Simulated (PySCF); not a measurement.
# GaCl (SMILES [Cl][Ga]) at r2SCAN/cc-pVTZ

What is the vertical singlet–triplet gap of GaCl at r2SCAN/cc-pVTZ? The job is set up through a Python script.

The results are computed with PySCF 2.14.0.

4 further runs of the same task are left out: 4 set aside as unsound or not needed.

## Step 1: Starting point

GaCl has 2 atoms, charge 0, and is taken as a singlet. SMILES: `[Cl][Ga]`. The shape is that of a PBE0-D4/def2-TZVP optimisation.

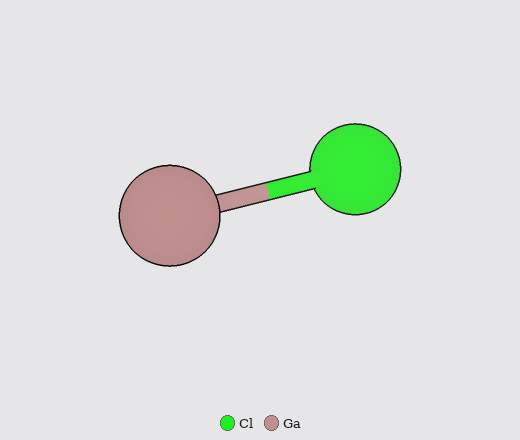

Viewed from a chosen angle; chlorine green, gallium pink.

## Step 2: A single-point energy at r2SCAN/cc-pVTZ

Contents of input.xyz:

```xyz
2

Cl     0.000000     0.000000    -0.023560
Ga     0.000000     0.000000     2.192160
```

Contents of run.py:

```python
# ClGa
from pyscf import gto, dft

mol = gto.Mole()
mol.atom = 'input.xyz'
mol.max_memory = 1860
mol.basis = 'cc-pvtz'
mol.verbose = 4
mol.build()

ks = dft.RKS(mol, xc='r2scan')
ks.conv_tol = 1e-10
ks.grids.level = 5
ks.kernel()
if not ks.converged:
    ks = ks.newton().run(ks.mo_coeff, ks.mo_occ)

energy = ks.e_tot
print(f'total energy: {energy:.8f} hartree')
```

Launch:

```sh
$ OMP_NUM_THREADS=1 python run.py
```

Standard output:

```text
PySCF version 2.14.0

[INPUT] num. atoms = 2
[INPUT] num. electrons = 48
[INPUT] charge = 0
[INPUT] spin (= nelec alpha-beta = 2S) = 0
[INPUT] symmetry False subgroup None
[INPUT] Mole.unit = angstrom
[INPUT] Symbol           X                Y                Z      unit          X                Y                Z       unit  Magmom
[INPUT]  1 Cl     0.000000000000   0.000000000000  -0.023560000000 AA    0.000000000000   0.000000000000  -0.044521947495 Bohr   0.0
[INPUT]  2 Ga     0.000000000000   0.000000000000   2.192160000000 AA    0.000000000000   0.000000000000   4.142582021227 Bohr   0.0

nuclear repulsion = 125.862649682649
number of shells = 19
number of NR pGTOs = 170
number of NR cGTOs = 77
basis = cc-pvtz
ecp = {}

[... 56 lines left out ...]
converged SCF energy = -2385.12950545414
total energy: -2385.12950545 hartree
```

Wall time 12 s (1 thread of Arm Neoverse V1, shared host); peak memory 0.39 GiB.

## Step 3: The triplet at the same level

Contents of start.xyz:

```xyz
2

Cl     0.000000     0.000000    -0.023560
Ga     0.000000     0.000000     2.192160
```

Contents of job.py:

```python
from pyscf import gto, dft

system = gto.M(
    atom='start.xyz',
    verbose=4,
    basis='cc-pvtz',
    max_memory=1860,
    spin=2,
)

mf = dft.UKS(system, xc='r2scan')
mf.conv_tol = 1e-10
mf.grids.level = 5
mf.kernel()
if not mf.converged:
    mf = mf.newton().run(mf.mo_coeff, mf.mo_occ)

etot = mf.e_tot
print(f'total energy: {etot:.8f} hartree')
```

Launch:

```sh
$ OMP_NUM_THREADS=1 python job.py
```

Standard output:

```text
PySCF version 2.14.0

[INPUT] num. atoms = 2
[INPUT] num. electrons = 48
[INPUT] charge = 0
[INPUT] spin (= nelec alpha-beta = 2S) = 2
[INPUT] symmetry False subgroup None
[INPUT] Mole.unit = angstrom
[INPUT] Symbol           X                Y                Z      unit          X                Y                Z       unit  Magmom
[INPUT]  1 Cl     0.000000000000   0.000000000000  -0.023560000000 AA    0.000000000000   0.000000000000  -0.044521947495 Bohr   0.0
[INPUT]  2 Ga     0.000000000000   0.000000000000   2.192160000000 AA    0.000000000000   0.000000000000   4.142582021227 Bohr   0.0

nuclear repulsion = 125.862649682649
number of shells = 19
number of NR pGTOs = 170
number of NR cGTOs = 77
basis = cc-pvtz
ecp = {}

[... 39 lines left out ...]
[... the frontier-level lines of each cycle are left out ...]
[... 11 lines left out ...]
[... 11 lines left out ...]
[... 11 lines left out ...]
[... 11 lines left out ...]
[... 5 lines left out ...]

cycle= 10 E= -2385.00521672889  delta_E= -1.13e-08  |g|= 2.97e-05  |ddm|= 0.000243


cycle= 11 E= -2385.00521672967  delta_E= -7.79e-10  |g|= 4.28e-06  |ddm|= 4.67e-05


cycle= 12 E= -2385.00521672968  delta_E= -9.09e-12  |g|= 7.48e-07  |ddm|= 6.61e-06


Extra cycle  E= -2385.00521672967  delta_E= 3.64e-12  |g|= 5.11e-07  |ddm|= 1.75e-06
converged SCF energy = -2385.00521672967  <S^2> = 2.004596  2S+1 = 3.0030624
total energy: -2385.00521673 hartree
```

It took 25 s on 1 thread of Arm Neoverse V1, shared host; peak memory 0.4 GiB.

## Step 4: What came out

Level: r2SCAN/cc-pVTZ.

| quantity | value |
| --- | --- |
| singlet: total energy | -2385.12951 Eh |
| singlet: dipole moment | 2.21 D |
| singlet: HOMO energy | -6.78 eV |
| singlet: LUMO energy | -2.25 eV |
| singlet: HOMO–LUMO gap | 4.53 eV |
| triplet: total energy | -2385.00522 Eh |
| triplet: dipole moment | 1.77 D |
| triplet: HOMO energy (highest over α and β) | -3.62 eV |
| triplet: ⟨S²⟩ | 2.005 |
| vertical energy of the triplet above the singlet | 3.382 eV |

At this shape the triplet lies 3.38 eV (326 kJ/mol) above the singlet.
